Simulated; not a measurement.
CH$_{5}$AlMg: several calculations on one system

### Relaxation

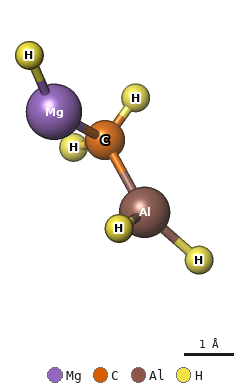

CH$_{5}$AlMg, before the relaxation. The picture is a ball-and-stick view, seen from a free direction.

All numbers below come from RKS PBE0-D4/def2-TZVP.

Input
```yaml
crystal:
  periodic: [false, false, false]
  atoms:
    - {symbol: Mg, position_ang: [-1.062470, 0.683970, -1.124160]}
    - {symbol: C, position_ang: [0.139850, 0.704040, 0.656880]}
    - {symbol: Al, position_ang: [0.909740, -1.015260, 0.271610]}
    - {symbol: H, position_ang: [-2.515510, 0.933440, -1.900080]}
    - {symbol: H, position_ang: [-0.611790, 0.755610, 1.462930]}
    - {symbol: H, position_ang: [0.780370, 1.591910, 0.739300]}
    - {symbol: H, position_ang: [0.566020, -1.641440, -1.180980]}
    - {symbol: H, position_ang: [1.793790, -2.012280, 1.074500]}
basis:
  gaussian: {orbitals: def2-TZVP}
hamiltonian: {xc: pbe0, dispersion: d4}
relax: {f_tol: 0.005, max_steps: 200}
```

Q: Predict the outcome.

A: The energy falls by 42.4 kJ/mol in 17 geometry steps. The largest force component goes from 0.67 to 0.0017 eV/Å. H7 moves most after the best rigid fit: 1.67 Å. Largest moves by element: H 1.67 Å, Mg 0.63 Å, C 0.26 Å, Al 0.16 Å. Among the contacts that change: Mg1–C2 2.149 → 2.087 Å, Al3–H8 1.556 → 1.594 Å, Mg1–H4 1.666 → 1.704 Å, Al3–H7 1.619 → 1.594 Å. Bond angles that change, for instance: C2–Mg1–H4 150.8° → 178.1°, Mg1–C2–Al3 92.8° → 115.9°, C2–Al3–H8 134.2° → 120.5°. Among other motions, torsion angles change about C2–Al3 by about 85°. The run took roughly 80 core-seconds on a shared host.

Step by step:

| step | E − E(0), kJ/mol | largest force component, eV/Å |
| --- | --- | --- |
| 0 | 0.00 | 0.6674 |
| 1 | -12.95 | 0.4851 |
| 2 | -19.14 | 0.3689 |
| 3 | -21.14 | 0.2393 |
| 4 | -21.48 | 1.1490 |
| 5 | -27.05 | 0.2843 |
| 6 | -30.72 | 0.1672 |
| 7 | -33.86 | 0.1079 |
| 8 | -36.19 | 0.3225 |
| 9 | -38.70 | 0.2466 |
| 10 | -40.39 | 0.1521 |
| 11 | -41.36 | 0.2076 |
| 12 | -42.25 | 0.0488 |
| 13 | -42.36 | 0.0629 |
| 14 | -42.39 | 0.0442 |
| 15 | -42.41 | 0.0240 |
| 16 | -42.41 | 0.0015 |
| 17 | -42.41 | 0.0017 |

The structure at the end:

```xyz
8

Mg   -1.5622    0.8152   -0.7585
C     0.1460    0.5907    0.4190
Al    1.0620   -1.0713    0.2459
H    -2.9636    1.0490   -1.6987
H    -0.2412    0.7642    1.4316
H     0.7563    1.4512    0.1149
H     2.1657   -1.2728   -0.8870
H     0.6369   -2.3262    1.1328
```

The end point in the same view:

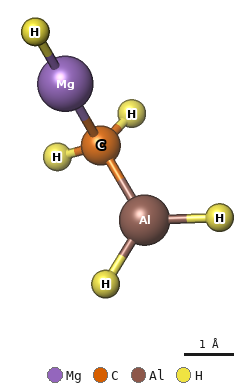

### Relaxation

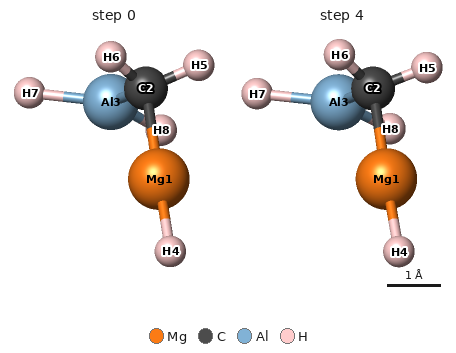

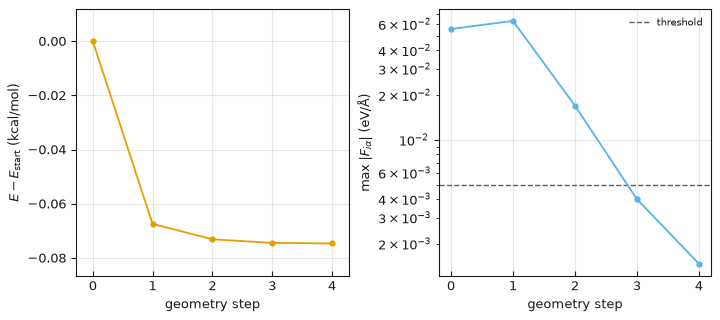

First and last geometry of a constrained relaxation of CH5AlMg, with the history of the run. Style: ball-and-stick. Shown from a free direction.

Computed with RKS PBE0-D4/def2-TZVP.

The input:
```yaml
crystal:
  periodic: [false, false, false]
  atoms:
    - {symbol: Mg, position_ang: [-1.584845, 0.809884, -0.716029]}
    - {symbol: C, position_ang: [0.179045, 0.607411, 0.380619]}
    - {symbol: Al, position_ang: [1.053448, -1.080210, 0.243738]}
    - {symbol: H, position_ang: [-3.029551, 1.026879, -1.592472]}
    - {symbol: H, position_ang: [-0.150499, 0.838751, 1.402007]}
    - {symbol: H, position_ang: [0.788312, 1.438648, 0.002178]}
    - {symbol: H, position_ang: [2.257370, -1.287122, -0.780881]}
    - {symbol: H, position_ang: [0.501613, -2.345036, 1.042371]}
basis:
  gaussian: {orbitals: def2-TZVP}
hamiltonian: {xc: pbe0, dispersion: d4}
relax: {f_tol: 0.005, max_steps: 200, constraints: [{sites: [0, 1, 2, 6]}]}
```

Did the run converge, and what did it change?

Answer. It converged. The atom that moves furthest after the best rigid fit is H5 (0.043 Å). By element the largest moves are H 0.043 Å, C 0.017 Å, Mg 0.010 Å, Al 0.009 Å. Among the angles between lasting bonds that change: Mg1–C2–H6 102.4° → 104.5°. Over 4 geometry steps the energy falls by 0.07 kcal/mol. The largest force component goes from 0.056 to 0.0015 eV/Å. The run took of the order of 24 core-seconds on a shared host.

### Scan

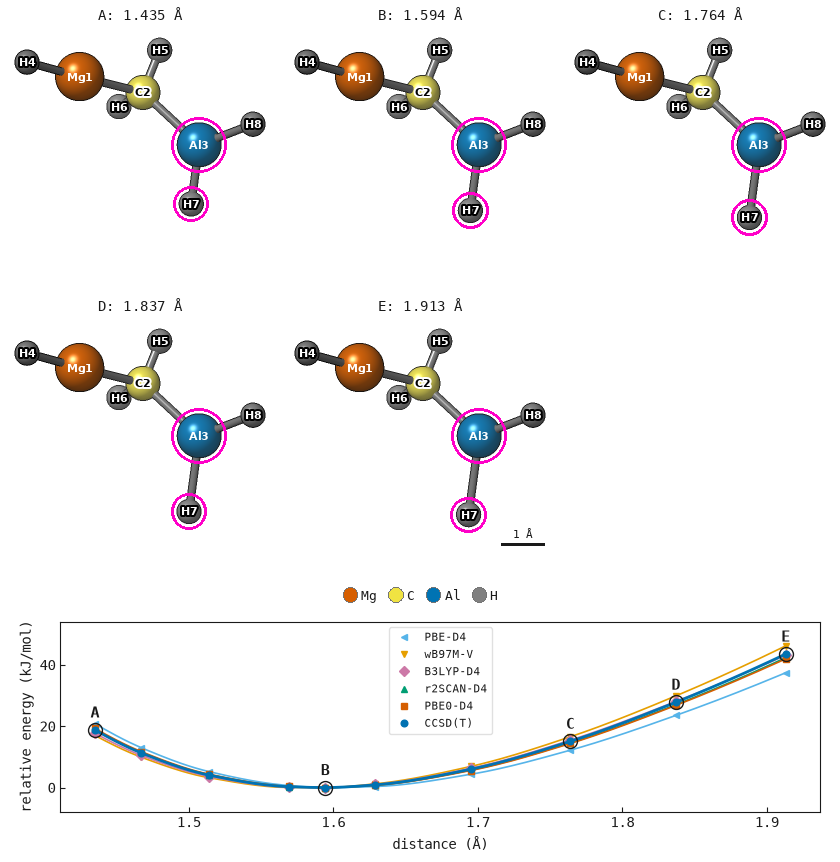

CH₅AlMg: the Al3–H7 distance is varied, with the rest of the molecule carried along rigidly. The lettered frames are marked on the plot, at the values of CCSD(T). The picture is a ball-and-stick view, seen from a free direction. The ringed atoms are those of the scanned coordinate.

Computed with an electronic-structure code: CCSD(T), PBE0-D4, r2SCAN-D4, B3LYP-D4, wB97M-V, PBE-D4, basis def2-TZVPP, on geometries moved rigidly from the minimum at PBE0-D4/def2-TZVP. Coupled cluster with a frozen core. Energies are counted from the PBE0-D4/def2-TZVP minimum geometry at the same level.

### Read off the main features of the energy profile.

With CCSD(T): of the computed points the lowest is at the distance 1.594 Å, 0.0 kJ/mol. The end points stand at 18.8 kJ/mol (1.435 Å) and 43.5 kJ/mol (1.913 Å). The curvature at the lowest point is about 13 eV/Å² (2.1 mdyn/Å). The well is steeper on the short side, as for any bond. At 1.913 Å the levels give PBE-D4 37.4 kJ/mol, PBE0-D4 41.9 kJ/mol, r2SCAN-D4 42.3 kJ/mol, B3LYP-D4 43.1 kJ/mol, CCSD(T) 43.5 kJ/mol, wB97M-V 46.2 kJ/mol. Closest to CCSD(T) there is B3LYP-D4.

The computed points:

Energies in kJ/mol.

```csv
distance (Å),CCSD(T),PBE0-D4,r2SCAN-D4,B3LYP-D4,wB97M-V,PBE-D4
1.435,18.8,19.3,18.9,17.7,17.0,20.8
1.467,11.3,11.7,11.5,10.5,9.9,13.0
1.514,4.0,4.3,4.2,3.6,3.2,5.2
1.569,0.3,0.4,0.3,0.2,0.0,0.7
1.594,0.0,0.0,0.0,0.0,0.0,0.0
1.629,0.9,0.7,0.8,1.0,1.2,0.3
1.695,6.0,5.6,5.7,6.3,6.9,4.3
1.764,15.1,14.4,14.5,15.4,16.5,12.2
1.837,27.8,26.8,27.0,28.1,29.9,23.5
1.913,43.5,41.9,42.3,43.1,46.2,37.4
```

### Scan

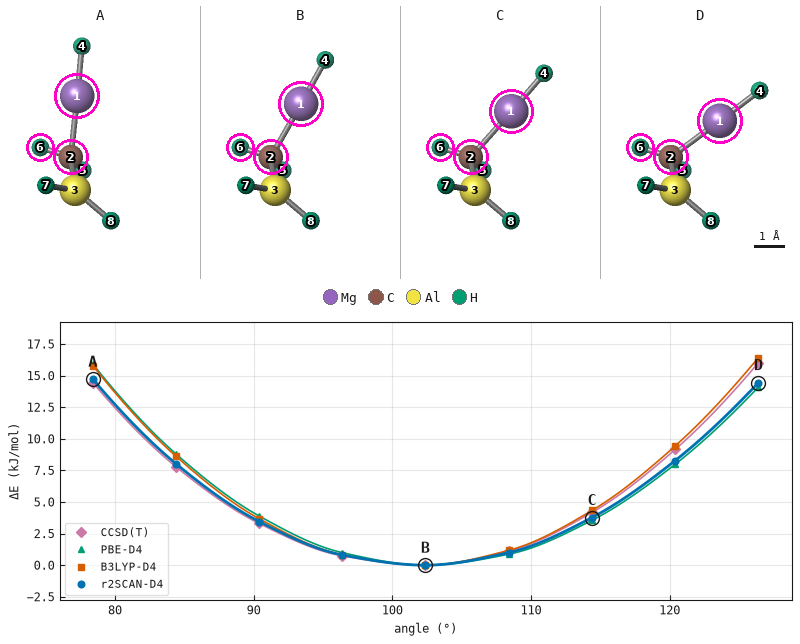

A scan of CH$_{5}$AlMg: the Mg1–C2–H6 angle is varied, with the rest of the molecule carried along rigidly. The lettered frames are marked on the plot, at the values of r2SCAN-D4. Style: ball-and-stick. Shown onto the plane of the angle. The ringed atoms are those of the scanned coordinate.

Computed with an electronic-structure code: r2SCAN-D4, B3LYP-D4, PBE-D4, CCSD(T), basis def2-TZVPP, on geometries moved rigidly from the minimum at PBE0-D4/def2-TZVP. Coupled cluster with a frozen core. Energies are counted from the PBE0-D4/def2-TZVP minimum geometry at the same level.

What does the scan show?

With r2SCAN-D4: the lowest computed point lies at the angle 102.4° (0.0 kJ/mol). At the ends of the scan the energy is 14.7 kJ/mol (78.4°) and 14.4 kJ/mol (126.4°). The curvature at the lowest point is about 1.7 eV/rad². At 78.4° the levels give CCSD(T) 14.5 kJ/mol, r2SCAN-D4 14.7 kJ/mol, B3LYP-D4 15.8 kJ/mol, PBE-D4 15.9 kJ/mol. Closest to CCSD(T) there is r2SCAN-D4.

The computed points:

Energies in kJ/mol.

```csv
angle (°),r2SCAN-D4,B3LYP-D4,PBE-D4,CCSD(T)
78.4,14.7,15.8,15.9,14.5
84.4,8.0,8.6,8.8,7.8
90.4,3.5,3.7,3.9,3.3
96.4,0.8,0.8,1.0,0.7
102.4,0.0,0.0,0.0,0.0
108.4,1.0,1.2,0.9,1.1
114.4,3.8,4.3,3.6,4.2
120.4,8.3,9.4,8.0,9.2
126.4,14.4,16.4,14.1,16.0
```
